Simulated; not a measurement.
```xyz
4

C    -0.4991    0.4740   -1.7445
S    -1.4668    0.8571   -0.5567
Zn    1.0378   -0.9106   -0.9067
Zn   -0.1666   -0.6735    1.4135
```

Geometry: PBE0-D3(BJ)/def2-SVP.

Theory: isolated molecule in a Gaussian basis; Kohn-Sham density functional theory, functional PBE0.

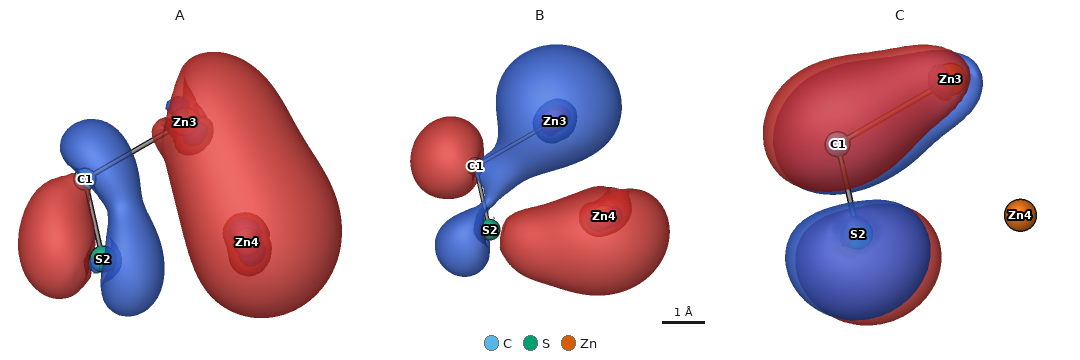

CSZn2. Three frontier orbitals at ±0.08 Å⁻³ᐟ² (blue and red are the two phases), in no order.

### Order the three orbitals by energy and name them.

A is the HOMO−1 (−6.96 eV). Its weight (Hirshfeld) is mainly on Zn4 (about 50 %), Zn3 (about 30 %), S2 (about 15 %) and C1 (about 10 %). B is the HOMO (−5.71 eV). Its weight (Hirshfeld) is mainly on Zn3 (about 35 %), Zn4 (about 30 %), C1 (about 20 %) and S2 (about 15 %); it is symmetric in the molecular plane (an in-plane orbital: σ, lone-pair or in-plane π type). C is the LUMO (−2.36 eV). Its weight (Hirshfeld) is mainly on C1 (about 45 %), S2 (about 40 %) and Zn3 (about 15 %); it changes sign across the molecular plane (π type); π-antibonding (a node) across C1–S2.

### What is the HOMO–LUMO gap?

3.35 eV between the orbital energies.

Timing: the run behind this (4 atoms in its input) took 4.8 s on 2 threads of Intel Xeon 6975P-C (Granite Rapids). The command was `dft run input.yaml --threads 2 --pin off --max-ram 4350MiB --events-out events.jsonl --progress --plain --runs-dir runs`. The host was shared, and the program was a development build.
